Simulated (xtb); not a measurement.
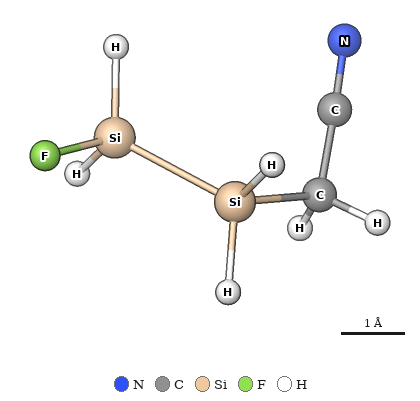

Figure 1. The structure as given in the input (ball-and-stick view, seen at a tilt). Bond lengths as drawn: C–C 1.42 Å, C–H 1.09 Å, C–N 1.15 Å, C–Si 1.93 Å, F–Si 1.62 Å, H–Si 1.46 to 1.47 Å and Si–Si 2.31 Å.

C₂H₆FNSi₂ (charge +1): energy and gradient calculation

- system: C₂H₆FNSi₂, charge +1, multiplicity 2
- method: GFN2-xTB (xtb 6.7.1)

The geometry is that of the parent species in another charge or spin state. The geometry comes from this level: GFN2-xTB.

## Input (input.xyz)
```
12

N     -2.146890     1.422240     1.365670
C     -1.606260     0.419960     1.245840
C     -0.908620    -0.806070     1.044730
Si    -0.018770    -0.789710    -0.666040
Si     1.421490     1.012830    -0.755940
F      2.234730     0.851210    -2.143120
H     -1.621950    -1.629050     1.089560
H     -0.189050    -0.938410     1.854080
H     -1.087270    -0.784460    -1.675450
H      0.614580    -2.117070    -0.741340
H      0.820960     2.335870    -0.863690
H      2.487060     1.022660     0.245690
```

Launch command:
```bash
xtb input.xyz --grad --chrg 1 --uhf 1 > input.out 2> xtb.err
```

## Output
```
* xtb version 6.7.1
   ID    Z sym.   atoms
    1    7 N      1
    2    6 C      2, 3
    3   14 Si     4, 5
    4    9 F      6
    5    1 H      7-12

           -------------------------------------------------
          |                Calculation Setup                |
           -------------------------------------------------

          program call               : xtb input.xyz --grad --chrg 1 --uhf 1
          coordinate file            : input.xyz
          omp threads                :                     1

           -------------------------------------------------
          |                 G F N 2 - x T B                 |
           -------------------------------------------------

      * Hamiltonian:
        H0-scaling (s, p, d)           1.850000    2.230000    2.230000
        zeta-weighting                 0.500000
      * Dispersion:
        s8                             2.700000
        a1                             0.520000
        a2                             5.000000
        s9                             5.000000
      * Repulsion:
        kExp                           1.500000    1.000000
        rExp                           1.000000
      * Coulomb:
        alpha                          2.000000
        third order                    shell-resolved
        anisotropic                    true
        a3                             3.000000
        a5                             4.000000
        cn-shift                       1.200000
        cn-exp                         4.000000
        max-rad                        5.000000

          ...................................................
          :                      SETUP                      :
          :.................................................:
          :  # basis functions                  42          :
          :  # atomic orbitals                  40          :
          :  # shells                           20          :
          :  # electrons                        33          :
          :  max. iterations                   250          :
          :  Hamiltonian                  GFN2-xTB          :
          :  restarted?                      false          :
          :  GBSA solvation                  false          :
          :  PC potential                    false          :
          :  electronic temp.          300.0000000     K    :
          :  accuracy                    1.0000000          :
          :  -> integral cutoff          0.2500000E+02      :
          :  -> integral neglect         0.1000000E-07      :
          :  -> SCF convergence          0.1000000E-05 Eh   :
          :  -> wf. convergence          0.1000000E-03 e    :
          :  Broyden damping             0.4000000          :
          :  net charge                          1          :
          :  unpaired electrons                  1          :
          ...................................................

 iter      E             dE          RMSdq      gap      omega  full diag
   1    -18.0391989 -0.180392E+02  0.805E+00    4.44       0.0  T
   2    -18.0142576  0.249414E-01  0.396E+00    3.61       1.0  T
   3    -18.1191262 -0.104869E+00  0.453E+00    3.09       1.0  T
   4    -18.1640333 -0.449071E-01  0.292E+00    3.74       1.0  T
   5    -18.1779208 -0.138875E-01  0.205E+00    4.12       1.0  T
   6    -18.1932596 -0.153388E-01  0.145E+00    4.19       1.0  T
   7    -18.1978445 -0.458485E-02  0.101E+00    4.18       1.0  T
   8    -18.0203997  0.177445E+00  0.419E+00    3.60       1.0  T
   9    -18.0629508 -0.425510E-01  0.360E+00    4.02       1.0  T
  10    -18.0772220 -0.142712E-01  0.340E+00    4.06       1.0  T
  11    -18.1986965 -0.121475E+00  0.731E-01    4.18       1.0  T
  12    -18.1989664 -0.269878E-03  0.689E-01    4.18       1.0  T
  13    -18.1980949  0.871485E-03  0.776E-01    4.18       1.0  T
  14    -18.1981665 -0.715460E-04  0.757E-01    4.18       1.0  T
  15    -18.1988079 -0.641392E-03  0.679E-01    4.18       1.0  T
  16    -18.1994902 -0.682302E-03  0.609E-01    4.18       1.0  T
  17    -18.1989905  0.499645E-03  0.659E-01    4.18       1.0  T
  18    -18.2031560 -0.416546E-02  0.214E-02    4.17       1.3  T
  19    -18.2030313  0.124658E-03  0.110E-01    4.17       1.0  T
  20    -18.2000161  0.301519E-02  0.539E-01    4.17       1.0  T
  21    -18.2013647 -0.134862E-02  0.416E-01    4.17       1.0  T
  22    -18.2030428 -0.167806E-02  0.104E-01    4.17       1.0  T
  23    -18.2030208  0.220267E-04  0.114E-01    4.17       1.0  T
  24    -18.2031436 -0.122845E-03  0.374E-02    4.17       1.0  T
  25    -18.2031433  0.314944E-06  0.378E-02    4.17       1.0  T
  26    -18.2031584 -0.150620E-04  0.441E-03    4.17       6.5  T
  27    -18.2031574  0.965179E-06  0.105E-02    4.17       2.8  T
  28    -18.2031585 -0.105458E-05  0.330E-03    4.17       8.7  T
  29    -18.2031586 -0.114943E-06  0.444E-04    4.17      65.0  T
  30    -18.2031586 -0.209959E-08  0.185E-05    4.17    1561.1  T

   *** convergence criteria satisfied after 30 iterations ***

         #    Occupation            Energy/Eh            Energy/eV
      -------------------------------------------------------------
         1        2.0000           -1.0636144             -28.9424
       ...           ...                  ...                  ...
        11        2.0000           -0.6712152             -18.2647
        12        2.0000           -0.6409059             -17.4399
        13        2.0000           -0.6340556             -17.2535
        14        2.0000           -0.6319503             -17.1962
        15        2.0000           -0.6153656             -16.7449
        16        1.8792           -0.5954729             -16.2036
        17        1.1208           -0.5917014             -16.1010 (HOMO)
        18                         -0.4383628             -11.9285 (LUMO)
        19                         -0.4354225             -11.8484
        20                         -0.4011992             -10.9172
        21                         -0.3961462             -10.7797
        22                         -0.3795739             -10.3287
       ...                                ...                  ...
        40                          0.9860055              26.8306
      -------------------------------------------------------------
                  HL-Gap            0.1533387 Eh            4.1726 eV
             Fermi-level           -0.5543096 Eh          -15.0835 eV

 SCC (total)                   0 d,  0 h,  0 min,  0.015 sec
 SCC setup                      ...        0 min,  0.000 sec (  0.635%)
 Dispersion                     ...        0 min,  0.000 sec (  0.435%)
 classical contributions        ...        0 min,  0.000 sec (  0.139%)
 integral evaluation            ...        0 min,  0.001 sec (  9.712%)
 iterations                     ...        0 min,  0.010 sec ( 69.790%)
 molecular gradient             ...        0 min,  0.003 sec ( 18.198%)
 printout                       ...        0 min,  0.000 sec (  0.988%)

         :::::::::::::::::::::::::::::::::::::::::::::::::::::
         ::                     SUMMARY                     ::
         :::::::::::::::::::::::::::::::::::::::::::::::::::::
         :: total energy             -17.976708429967 Eh    ::
         :: gradient norm              0.069602712366 Eh/a0 ::
         :: HOMO-LUMO gap              4.172557366622 eV    ::
         ::.................................................::
         :: SCC energy               -18.203136431833 Eh    ::
         :: -> isotropic ES            0.139297961322 Eh    ::
         :: -> anisotropic ES         -0.005633655817 Eh    ::
         :: -> anisotropic XC          0.016416296737 Eh    ::
         :: -> dispersion             -0.006861488717 Eh    ::
         :: repulsion energy           0.226428001866 Eh    ::
         :: add. restraining           0.000000000000 Eh    ::
         :: total charge               1.000000000111 e     ::
         :::::::::::::::::::::::::::::::::::::::::::::::::::::

           -------------------------------------------------
          |                Property Printout                |
           -------------------------------------------------

    * Orbital Energies and Occupations

         #    Occupation            Energy/Eh            Energy/eV
      -------------------------------------------------------------
         1        2.0000           -1.0636144             -28.9424
       ...           ...                  ...                  ...
         5        2.0000           -0.7929088             -21.5761
         6        2.0000           -0.7134692             -19.4145
         7        2.0000           -0.7079520             -19.2644
         8        2.0000           -0.7072850             -19.2462
         9        2.0000           -0.7019629             -19.1014
        10        2.0000           -0.6974587             -18.9788
        11        2.0000           -0.6712152             -18.2647
        12        2.0000           -0.6409059             -17.4399
        13        2.0000           -0.6340556             -17.2535
        14        2.0000           -0.6319503             -17.1962
        15        2.0000           -0.6153656             -16.7449
        16        1.8792           -0.5954729             -16.2036
        17        1.1208           -0.5917014             -16.1010 (HOMO)
        18                         -0.4383628             -11.9285 (LUMO)
        19                         -0.4354225             -11.8484
        20                         -0.4011992             -10.9172
        21                         -0.3961462             -10.7797
        22                         -0.3795739             -10.3287
        23                         -0.3713140             -10.1040
        24                         -0.3505664              -9.5394
        25                         -0.3252578              -8.8507
        26                         -0.3009751              -8.1899
        27                         -0.2779895              -7.5645
        28                         -0.2515883              -6.8461
       ...                                ...                  ...
        40                          0.9860055              26.8306
      -------------------------------------------------------------
                  HL-Gap            0.1533387 Eh            4.1726 eV
             Fermi-level           -0.5543096 Eh          -15.0835 eV

     #   Z          covCN         q      C6AA      α(0)
     1   7 N        0.911    -0.135    23.939     7.076
     2   6 C        1.932     0.111    28.356     8.600
     3   6 C        3.699    -0.163    23.837     6.983
     4  14 Si       3.687     0.507    97.076    18.874
     5  14 Si       3.487     0.550    99.837    19.365
     6   9 F        0.705    -0.212    11.372     3.982
     7   1 H        0.925     0.127     1.555     1.950
     8   1 H        0.924     0.116     1.649     2.008
     9   1 H        0.916     0.016     2.803     2.619
    10   1 H        0.916     0.012     2.860     2.645
    11   1 H        0.920     0.038     2.471     2.459
    12   1 H        0.919     0.033     2.546     2.495

 Mol. C6AA /au·bohr⁶  :       2192.971082
 Mol. C8AA /au·bohr⁸  :      82937.506303
 Mol. α(0) /au        :         79.055431

Wiberg/Mayer (AO) data.
largest (>0.10) Wiberg bond orders for each atom

 ---------------------------------------------------------------------------
     #   Z sym  total        # sym  WBO       # sym  WBO       # sym  WBO
 ---------------------------------------------------------------------------
     1   7 N    2.990 --     2 C    2.794
     2   6 C    3.937 --     1 N    2.794     3 C    1.098
     3   6 C    3.947 --     2 C    1.098     8 H    0.926     7 H    0.917
                             4 Si   0.835
     4  14 Si   3.284 --     9 H    0.876    10 H    0.873     3 C    0.835
                             5 Si   0.534
     5  14 Si   3.576 --     6 F    1.221    12 H    0.860    11 H    0.858
                             4 Si   0.534
     6   9 F    1.290 --     5 Si   1.221
     7   1 H    0.979 --     3 C    0.917
     8   1 H    0.986 --     3 C    0.926
     9   1 H    0.992 --     4 Si   0.876
    10   1 H    0.991 --     4 Si   0.873
    11   1 H    0.984 --     5 Si   0.858
    12   1 H    0.984 --     5 Si   0.860
 ---------------------------------------------------------------------------

Topologies differ in total number of bonds
Writing topology from bond orders to xtbtopo.mol

molecular dipole:
                 x           y           z       tot (Debye)
 q only:        0.822      -0.508      -0.421
   full:        0.950      -0.685      -0.320       3.086
molecular quadrupole (traceless):
                xx          xy          yy          xz          yz          zz
 q only:       -1.262       6.046       3.785       2.736      -1.572      -2.523
  q+dip:       -2.002       6.833       4.140       5.089      -3.440      -2.138
   full:       -1.546       9.048       2.859       3.765      -3.833      -1.313

           -------------------------------------------------
          | TOTAL ENERGY              -17.976708429967 Eh   |
          | GRADIENT NORM               0.069602712366 Eh/α |
          | HOMO-LUMO GAP               4.172557366622 eV   |
           -------------------------------------------------

------------------------------------------------------------------------
------------------------------------------------------------------------
 total:
 *  cpu-time:     0 d,  0 h,  0 min,  0.025 sec
 * ratio c/w:     0.999 speedup
 SCF:
 *  cpu-time:     0 d,  0 h,  0 min,  0.015 sec
 * ratio c/w:     1.000 speedup
```

## Standard error
```
normal termination of xtb
```

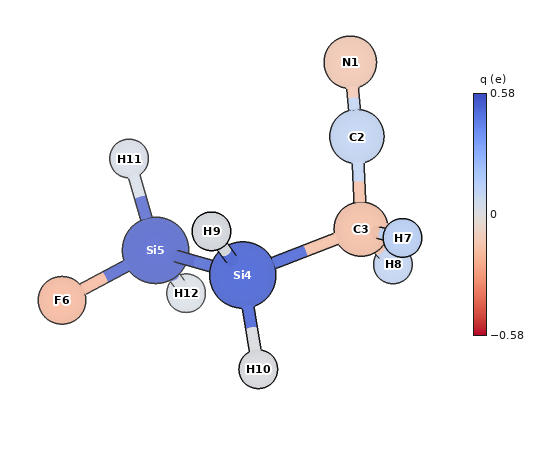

Figure 2. Mulliken charges, as the colour of each atom (ball-and-stick view, seen at a tilt; atoms are numbered from 1 in the order of the input). By element: N −0.14, C −0.16 to +0.11, Si +0.51 to +0.55, F −0.21 and H +0.01 to +0.13 e.

## Summary

```csv
quantity,value
outcome,converged
electrons treated,33
total energy,−17.976708 hartree
dispersion energy,−0.006861 hartree
basis functions,42
largest force,2.427 eV/Å
hardware,"1 thread of Intel Xeon (Sapphire Rapids), 288 GiB of memory available, shared host"
peak memory,0.068 GiB
```
